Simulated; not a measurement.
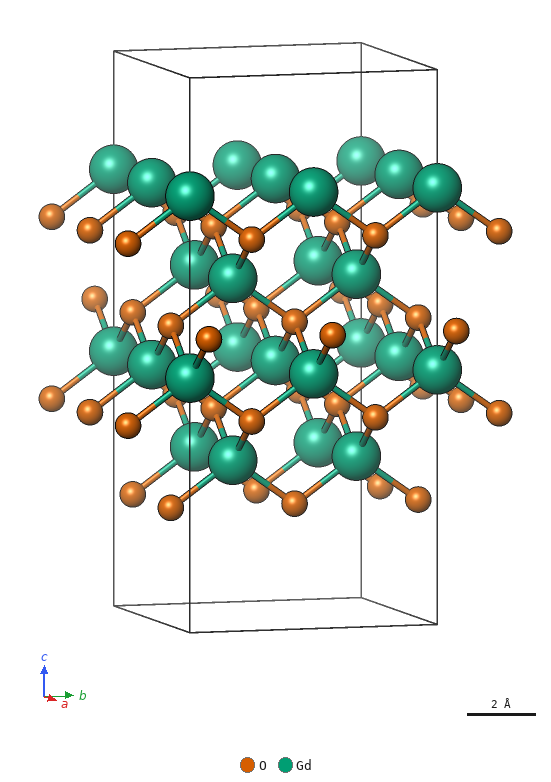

The input geometry (ball-and-stick view of the 2 × 2 repeat of the cell, with the vacuum cut short, seen slightly off an axis; bonded neighbours outside the cell are drawn too). An atom can appear more than once, as a periodic image. Near neighbours in the periodic cell (some may lie outside the picture): O has 2 Gd at 2.33 Å; Gd has 4 O at 2.33 Å; O has 4 Gd at 2.33 Å; Gd has 2 O at 2.33 Å.

Run report: GdO, geometry relaxation (part 1 of 3)

The run: geometry relaxation of GdO (slab, 8 atoms in the cell). Method and program: DFT PBE, scalar-relativistic, plane waves, PAW, spin-polarised.

It belongs to a series of runs on one base structure; here: (1 0 0) slab, atoms relaxed. Figures and captions count atoms from 1; the log counts them from 0 in places.

### Input
```yaml
crystal:
  lattice:
    - [3.8097820621, 0.0, 0.0]
    - [0.0, 3.8097820621, 0.0]
    - [0.0, 0.0, 24.4287295582]
  atoms:
    - { symbol: O, position: [0.5, 0.0, 0.3070155565] }
    - { symbol: Gd, position: [0.5, 0.5, 0.3621539689], spin: 7.51 }
    - { symbol: O, position: [0.0, 0.5, 0.4172923814] }
    - { symbol: Gd, position: [0.0, 0.0, 0.4724307938], spin: 7.51 }
    - { symbol: O, position: [0.5, 0.0, 0.5275692062] }
    - { symbol: Gd, position: [0.5, 0.5, 0.5827076186], spin: 7.51 }
    - { symbol: O, position: [0.0, 0.5, 0.6378460311] }
    - { symbol: Gd, position: [0.0, 0.0, 0.6929844435], spin: 7.51 }
basis:
  ecutwfc: 420
kpoints:
  mp_grid: { grid: [9, 9, 1] }
hamiltonian:
  xc: pbe
scf:
  occupations: { method: gaussian, width: 0.1 }
  lower_state_search: "off"
output:
  forces: true
  eigenvalues: true
  populations: true
  write_density: true
  write_potential: true
  elf: true
  volumetric_format: npy
magnetization:
  spin_polarized: true
relax:
  adjacent_minimum: "off"
  f_tol: 0.02
  max_steps: 60
efield:
  axis: 3
  dipole_correction: true
  ramp_width: 0.04
checkpoint:
  read: start.run
  write: ck
  compress: false
  write_wavefunctions: false
  write_every: 100000
```

Hardware: 2 threads of Intel Xeon (Granite Rapids), 16 GiB of memory available, shared host.

Command:
```bash
dft run input.yaml --threads 2 --pin off --max-ram 5632MiB --backend cpu --events-out ev --progress --plain --runs-dir out
```

### Log
```
Gd: projections on atomic orbitals take those of the free atom [Kr 4d10] 4f7 5s2 5p6 5d1 6s2, of charge +0.00 (hamiltonian.pseudopotentials.projection_atoms); the dataset's partial waves leave at most 2.5e-4 of an orbital's norm unspanned inside its sphere
Engine: dft, x86_64-unknown-linux-gnu
Pseudopotentials: kind: paw
Pseudopotential: O, paw, valence charge 6, recommended cutoff 420 eV (normal), O.paw
Pseudopotential: Gd, paw, valence charge 18, recommended cutoff 420 eV (normal), Gd.paw
Functional definition: PBE
  parameter kappa = 0.804
  parameter beta = 0.06672455060314922
  exchange = pbe_x(kappa = kappa, mu = beta*pi^2/3)
  correlation = pbe_c(beta = beta)
Crystal: 8 atoms, lattice volume = 354.569 Å³
Basis set: ecut = 420 eV, 6945 PW (Γ), exchange–correlation on 54×54×360 points (8 copies of the dense FFT grid, shifted against one another)
Bands: 76, of which v1, the nominal top of the filled ones, is band 48 counted from 1 (47 counted from 0)
Symmetry: 4 space group operations
k-points: 25 of 81
Non-local potential: O, projectors of the file, l = 0: 2, l = 1: 2, l = 2: 1
Non-local potential: Gd, projectors of the file, l = 0: 3, l = 1: 2, l = 2: 2, l = 3: 3
PAW form: soft (Blöchl's): semilocal exchange-correlation on the pseudo side does not see the compensation charge
PAW one-centre angular grid: O, 110 points (default); XC on 64 Gauss nodes
PAW one-centre angular grid: Gd, 590 points (default); XC on 64 Gauss nodes
Initial density: read from a saved state, or passed on in memory by an earlier SCF of this step, an earlier step, the calling program or the single point that the run made first
Stability of the state it starts from, as read at its close in the collinear treatment: not read negative (Ritz values of 1 − χ₀K, real part plus size of imaginary part, from 0.26 to 0.28, by its mixing steps under the symmetry group of the SCF that read it); its run was given moments
Starting moments: Σ|m| = 30.04 μB on 4 of 8 sites; this step starts from the density that it was given
Initial wavefunctions: pseudopotential atomic-orbital guess
Functional: x = pbe(κ = 0.804, μ = 0.2195149727645171), c = pbe(β = 0.06672455060314922)
iter 1 solved again at ethr=9.32e-7 eV; its pass at ethr=3.10e-3 eV (dr2=8.95e-4 eV) is discarded
SCF iter   1: F=—  HF=-39607.515377 eV  |F-HF|=—  |Δ(HF+E_count)|=         —  Δρ=5.13e-6 (↑1.97e-6 ↓5.13e-6)  dr2=2.95e-7  dr2_m=1.56e-8  M=29.508 μB ∫|m|=29.761 μB  β_m=1.20  ethr=9.32e-7  p=0.313 e·Å  D=1.60e-1 V/Å  ΔV_dip=-3.91 eV  dr2_dipole=8.07e-8  V_vac-E_F(+/−)=3.30/7.20 eV  ⟨swp⟩=4.1  Hψ=27892  notcnv=0
efield: sawtooth ramp at fractional position 0.9800 (placed from the atoms, in the widest stretch of the axis that holds none; the zero of the levels goes with the place), width 0.0400; the density the first Hamiltonian is built on has a dipole p = 0.313 e·Å; the dipole correction subtracts the counter field D = 1.60e-1 V/Å, which shifts the + side's vacuum level by -3.91 eV against the − side's; the planar-averaged density in the ramp window peaks in size at 5.7e-6 e/Å³
eigensolver tolerance schedule: the retry pair's looser diagonalisation over-reported the residual by 3033.24 of it (diagonalisation noise at 10.38 of the residual, at the tolerance the schedule requests for it); recorded, not acted on — ethr = c·dr2/N_el stays at c = 1.0e-1
preconditioner: auto → LDOS  [metal: Δε(μ)=0.005 eV  Ē_g=11.938 eV  σ=0.100 eV  W_gap=0.03  n_scr=60 (ndim 8)  ℏωp=18.5 eV  f_vac=0.500  D(μ)=8.90/eV (n_scr^D=60)]
spin=Collinear: LDOS preconditioning applied to the charge; magnetization (m = ρ↑ − ρ↓) channel mixes plain (no charge-response kernel on spin).
SCF iter   2: F=—  HF=-39607.515132 eV  |F-HF|=—  |Δ(HF+E_count)|=   2.45e-4  Δρ=2.68e-6 (↑1.98e-6 ↓2.68e-6)  dr2=1.30e-7  dr2_m=6.61e-9  M=29.508 μB ∫|m|=29.761 μB  β_m=0.27  ethr=3.07e-10  p=0.313 e·Å  D=1.60e-1 V/Å  ΔV_dip=-3.91 eV  dr2_dipole=3.28e-8  V_vac-E_F(+/−)=3.30/7.20 eV  ⟨swp⟩=4.4  Hψ=10669  notcnv=0
density mixer auto → msr1: a metal under ldos (density of states about μ 2.75 of a free-electron gas's, 60 screened modes)
SCF iter   3: F=-39607.515132 eV  HF=-39607.515132 eV  |F-HF|=9.37e-8  |Δ(HF+E_count)|=   1.48e-9  Δρ=1.75e-6 (↑1.71e-6 ↓1.75e-6)  dr2=7.56e-8  dr2_m=4.56e-9  M=29.508 μB ∫|m|=29.761 μB  ethr=1.04e-10  p=0.313 e·Å  D=1.60e-1 V/Å  ΔV_dip=-3.91 eV  dr2_dipole=2.39e-8  V_vac-E_F(+/−)=3.30/7.20 eV  ⟨swp⟩=17.0  Hψ=28162  notcnv=0
SCF 1 converged in 3 iterations: F = -39607.515132 eV  dr2 = 7.56e-8
  greatest PAW one-centre occupation: 0.999 electrons in one spin orbital (limit 2), on the Gd atom at site 7 (counted from 0), in its partial waves of l = 0
relax step   1: F+E_penalty+E_count = -39607.51513181 eV  Δ(F+E_penalty+E_count) = +0.000e0 eV  max|allowed force component| = 4.127e0 eV/Å  Δτ_max = 0.0000 Å  (3 SCF iters, accepted)
Initial density: handed on by an earlier stage of this run
Initial wavefunctions: those handed on with the density
iter 1 solved again at ethr=1.54e-3 eV; its pass at ethr=3.10e-3 eV (dr2=1.48e0 eV) is discarded
SCF iter   1: F=—  HF=-39606.860588 eV  |F-HF|=—  |Δ(HF+E_count)|=         —  Δρ=4.10e-2 (↑3.48e-2 ↓4.10e-2)  dr2=1.48e0  dr2_m=4.55e0  M=29.316 μB ∫|m|=29.496 μB  β_m=1.20  ethr=1.54e-3  p=0.313 e·Å  D=1.60e-1 V/Å  ΔV_dip=-3.91 eV  dr2_dipole=6.53e-1  V_vac-E_F(+/−)=3.27/7.18 eV  ⟨swp⟩=1.0  Hψ=15317  notcnv=0  defer=306
efield: sawtooth ramp at fractional position 0.9800 (handed on by an earlier solve), width 0.0400; the density the first Hamiltonian is built on has a dipole p = 0.313 e·Å; the dipole correction subtracts the counter field D = 1.60e-1 V/Å, which shifts the + side's vacuum level by -3.91 eV against the − side's; the planar-averaged density in the ramp window peaks in size at 4.6e-6 e/Å³
preconditioner: auto → LDOS  [metal: Δε(μ)=0.001 eV  Ē_g=12.049 eV  σ=0.100 eV  W_gap=0.00  n_scr=60 (ndim 8)  ℏωp=18.5 eV  f_vac=0.498  D(μ)=10.05/eV (n_scr^D=68)]
spin=Collinear: LDOS preconditioning applied to the charge; magnetization (m = ρ↑ − ρ↓) channel mixes plain (no charge-response kernel on spin).
SCF iter   2: F=—  HF=-39608.527401 eV  |F-HF|=—  |Δ(HF+E_count)|=    1.67e0  Δρ=6.77e-3 (↑6.77e-3 ↓4.16e-3)  dr2=7.25e-1  dr2_m=4.99e-2  M=29.240 μB ∫|m|=29.390 μB  β_m=0.29  ethr=1.54e-3  p=0.221 e·Å  D=1.13e-1 V/Å  ΔV_dip=-2.75 eV  dr2_dipole=3.25e-1  V_vac-E_F(+/−)=3.28/6.04 eV  ⟨swp⟩=2.7  Hψ=6961  notcnv=0  defer=306
density mixer auto → msr1: a metal under ldos (density of states about μ 2.73 of a free-electron gas's, 60 screened modes)
SCF iter   3: F=—  HF=-39608.515984 eV  |F-HF|=—  |Δ(HF+E_count)|=   1.14e-2  Δρ=4.16e-3 (↑4.16e-3 ↓2.80e-3)  dr2=5.19e-1  dr2_m=7.08e-3  M=29.262 μB ∫|m|=29.418 μB  β_m=0.48  ethr=7.55e-4  p=0.186 e·Å  D=9.51e-2 V/Å  ΔV_dip=-2.32 eV  dr2_dipole=2.02e-1  V_vac-E_F(+/−)=3.28/5.61 eV  ⟨swp⟩=2.0  Hψ=3983  notcnv=0  defer=350
SCF iter   4: F=—  HF=-39608.508035 eV  |F-HF|=—  |Δ(HF+E_count)|=   7.95e-3  Δρ=2.49e-3 (↑2.49e-3 ↓1.39e-3)  dr2=4.93e-2  dr2_m=8.71e-3  M=29.301 μB ∫|m|=29.455 μB  β_m=0.44  ethr=5.41e-4  p=0.163 e·Å  D=8.33e-2 V/Å  ΔV_dip=-2.04 eV  dr2_dipole=1.75e-2  V_vac-E_F(+/−)=3.30/5.33 eV  ⟨swp⟩=1.8  Hψ=4626  notcnv=0  defer=371
SCF iter   5: F=—  HF=-39608.506477 eV  |F-HF|=—  |Δ(HF+E_count)|=   1.56e-3  Δρ=1.79e-3 (↑1.67e-3 ↓1.79e-3)  dr2=2.91e-3  dr2_m=9.23e-3  M=29.360 μB ∫|m|=29.514 μB  β_m=0.72  ethr=5.13e-5  p=0.147 e·Å  D=7.49e-2 V/Å  ΔV_dip=-1.83 eV  dr2_dipole=2.66e-5  V_vac-E_F(+/−)=3.29/5.12 eV  ⟨swp⟩=2.0  Hψ=5637  notcnv=0  defer=371
SCF iter   6: F=—  HF=-39608.510485 eV  |F-HF|=—  |Δ(HF+E_count)|=   4.01e-3  Δρ=2.01e-3 (↑8.19e-4 ↓2.01e-3)  dr2=2.71e-2  dr2_m=4.48e-3  M=29.365 μB ∫|m|=29.520 μB  β_m=0.72  ethr=3.03e-6  p=0.144 e·Å  D=7.35e-2 V/Å  ΔV_dip=-1.79 eV  dr2_dipole=4.70e-3  V_vac-E_F(+/−)=3.29/5.09 eV  ⟨swp⟩=3.0  Hψ=6988  notcnv=0  defer=368
SCF iter   7: F=—  HF=-39608.510429 eV  |F-HF|=—  |Δ(HF+E_count)|=   5.60e-5  Δρ=9.17e-4 (↑6.04e-4 ↓9.17e-4)  dr2=1.63e-2  dr2_m=2.68e-4  M=29.369 μB ∫|m|=29.530 μB  β_m=0.66  ethr=3.03e-6  p=0.150 e·Å  D=7.65e-2 V/Å  ΔV_dip=-1.87 eV  dr2_dipole=1.56e-3  V_vac-E_F(+/−)=3.29/5.16 eV  ⟨swp⟩=3.0  Hψ=7298  notcnv=0  defer=377
SCF iter   8: F=—  HF=-39608.509871 eV  |F-HF|=—  |Δ(HF+E_count)|=   5.59e-4  Δρ=9.88e-4 (↑2.98e-4 ↓9.88e-4)  dr2=1.06e-2  dr2_m=6.23e-4  M=29.366 μB ∫|m|=29.531 μB  β_m=0.66  ethr=3.03e-6  p=0.148 e·Å  D=7.54e-2 V/Å  ΔV_dip=-1.84 eV  dr2_dipole=7.97e-4  V_vac-E_F(+/−)=3.29/5.13 eV  ⟨swp⟩=2.0  Hψ=6485  notcnv=0  defer=375
SCF iter   9: F=—  HF=-39608.509849 eV  |F-HF|=—  |Δ(HF+E_count)|=   2.23e-5  Δρ=2.59e-4 (↑2.48e-4 ↓2.59e-4)  dr2=5.30e-4  dr2_m=1.49e-4  M=29.332 μB ∫|m|=29.507 μB  β_m=0.83  ethr=3.03e-6  p=0.146 e·Å  D=7.47e-2 V/Å  ΔV_dip=-1.83 eV  dr2_dipole=8.78e-8  V_vac-E_F(+/−)=3.30/5.12 eV  ⟨swp⟩=1.9  Hψ=3714  notcnv=0  defer=375
SCF iter  10: F=—  HF=-39608.510269 eV  |F-HF|=—  |Δ(HF+E_count)|=   4.20e-4  Δρ=6.75e-4 (↑1.51e-4 ↓6.75e-4)  dr2=4.09e-3  dr2_m=3.54e-4  M=29.337 μB ∫|m|=29.521 μB  β_m=0.82  ethr=5.52e-7  p=0.146 e·Å  D=7.47e-2 V/Å  ΔV_dip=-1.83 eV  dr2_dipole=4.92e-4  V_vac-E_F(+/−)=3.30/5.12 eV  ⟨swp⟩=2.1  Hψ=5309  notcnv=0  defer=375  recentre
SCF iter  11: F=—  HF=-39608.510664 eV  |F-HF|=—  |Δ(HF+E_count)|=   3.95e-4  Δρ=7.24e-4 (↑1.58e-4 ↓7.24e-4)  dr2=2.12e-3  dr2_m=4.24e-4  M=29.292 μB ∫|m|=29.489 μB  β_m=0.75  ethr=5.52e-7  p=0.146 e·Å  D=7.43e-2 V/Å  ΔV_dip=-1.82 eV  dr2_dipole=2.27e-5  V_vac-E_F(+/−)=3.31/5.12 eV  ⟨swp⟩=2.3  Hψ=5985  notcnv=0  defer=375
SCF iter  12: F=—  HF=-39608.510887 eV  |F-HF|=—  |Δ(HF+E_count)|=   2.23e-4  Δρ=3.15e-4 (↑1.57e-4 ↓3.15e-4)  dr2=1.16e-3  dr2_m=5.67e-5  M=29.291 μB ∫|m|=29.500 μB  β_m=0.75  ethr=5.52e-7  p=0.144 e·Å  D=7.37e-2 V/Å  ΔV_dip=-1.80 eV  dr2_dipole=1.35e-4  V_vac-E_F(+/−)=3.31/5.11 eV  ⟨swp⟩=2.1  Hψ=5261  notcnv=0  defer=375
SCF iter  13: F=—  HF=-39608.511030 eV  |F-HF|=—  |Δ(HF+E_count)|=   1.43e-4  Δρ=2.40e-4 (↑1.64e-4 ↓2.40e-4)  dr2=1.53e-3  dr2_m=2.52e-5  M=29.289 μB ∫|m|=29.505 μB  β_m=0.59  ethr=5.52e-7  p=0.146 e·Å  D=7.47e-2 V/Å  ΔV_dip=-1.83 eV  dr2_dipole=2.21e-4  V_vac-E_F(+/−)=3.31/5.13 eV  ⟨swp⟩=2.0  Hψ=5363  notcnv=0  defer=375
SCF iter  14: F=—  HF=-39608.511048 eV  |F-HF|=—  |Δ(HF+E_count)|=   1.83e-5  Δρ=9.56e-5 (↑9.56e-5 ↓8.88e-5)  dr2=2.56e-4  dr2_m=6.25e-6  M=29.289 μB ∫|m|=29.508 μB  β_m=0.53  ethr=5.52e-7  p=0.146 e·Å  D=7.45e-2 V/Å  ΔV_dip=-1.82 eV  dr2_dipole=7.09e-5  V_vac-E_F(+/−)=3.31/5.13 eV  ⟨swp⟩=2.0  Hψ=5235  notcnv=0  defer=375
SCF iter  15: F=—  HF=-39608.511092 eV  |F-HF|=—  |Δ(HF+E_count)|=   4.35e-5  Δρ=1.61e-4 (↑3.44e-5 ↓1.61e-4)  dr2=1.51e-4  dr2_m=2.36e-5  M=29.281 μB ∫|m|=29.505 μB  β_m=0.77  ethr=2.67e-7  p=0.146 e·Å  D=7.47e-2 V/Å  ΔV_dip=-1.83 eV  dr2_dipole=2.43e-6  V_vac-E_F(+/−)=3.31/5.14 eV  ⟨swp⟩=2.0  Hψ=4786  notcnv=0  defer=375
SCF iter  16: F=—  HF=-39608.511095 eV  |F-HF|=—  |Δ(HF+E_count)|=   2.92e-6  Δρ=1.26e-4 (↑5.37e-5 ↓1.26e-4)  dr2=1.31e-4  dr2_m=1.12e-5  M=29.281 μB ∫|m|=29.504 μB  β_m=0.60  ethr=1.58e-7  p=0.147 e·Å  D=7.48e-2 V/Å  ΔV_dip=-1.83 eV  dr2_dipole=9.92e-6  V_vac-E_F(+/−)=3.31/5.14 eV  ⟨swp⟩=2.0  Hψ=3633  notcnv=0  defer=375
SCF iter  17: F=-39608.511004 eV  HF=-39608.511093 eV  |F-HF|=8.88e-5  |Δ(HF+E_count)|=   2.14e-6  Δρ=9.76e-5 (↑2.05e-5 ↓9.76e-5)  dr2=8.05e-5  dr2_m=5.87e-6  M=29.281 μB ∫|m|=29.505 μB  ethr=1.04e-7  p=0.146 e·Å  D=7.47e-2 V/Å  ΔV_dip=-1.82 eV  dr2_dipole=4.73e-6  V_vac-E_F(+/−)=3.31/5.14 eV  ⟨swp⟩=22.9  Hψ=39354  notcnv=0
SCF 2 converged in 17 iterations: F = -39608.511004 eV  dr2 = 8.05e-5
relax step   2: F+E_penalty+E_count = -39608.51100377 eV  Δ(F+E_penalty+E_count) = -9.959e-1 eV  max|allowed force component| = 1.247e0 eV/Å  Δτ_max = 0.1949 Å  (17 SCF iters, dr2 threshold 1.00e-4 eV, accepted)
[... from here on the SCF iterations and repeated set-up lines of each step are left out, up to the last step ...]
SCF 3 converged in 11 iterations: F = -39608.657524 eV  dr2 = 3.56e-5
relax step   3: F+E_penalty+E_count = -39608.65752395 eV  Δ(F+E_penalty+E_count) = -1.465e-1 eV  max|allowed force component| = 2.983e-1 eV/Å  Δτ_max = 0.1920 Å  (11 SCF iters, dr2 threshold 9.72e-5 eV, accepted)
SCF 4 converged in 14 iterations: F = -39608.673002 eV  dr2 = 3.19e-7
relax step   4: F+E_penalty+E_count = -39608.67300175 eV  Δ(F+E_penalty+E_count) = -1.548e-2 eV  max|allowed force component| = 1.898e-1 eV/Å  Δτ_max = 0.0627 Å  (14 SCF iters, dr2 threshold 5.56e-6 eV, accepted)
SCF 5 converged in 15 iterations: F = -39608.682430 eV  dr2 = 1.94e-6
```

The PBE relaxation behind this (8 atoms in its input) took 7.5 min of wall time on 2 threads of Intel Xeon 6975P-C (Granite Rapids). The machine was shared with other jobs. The program was a development build.
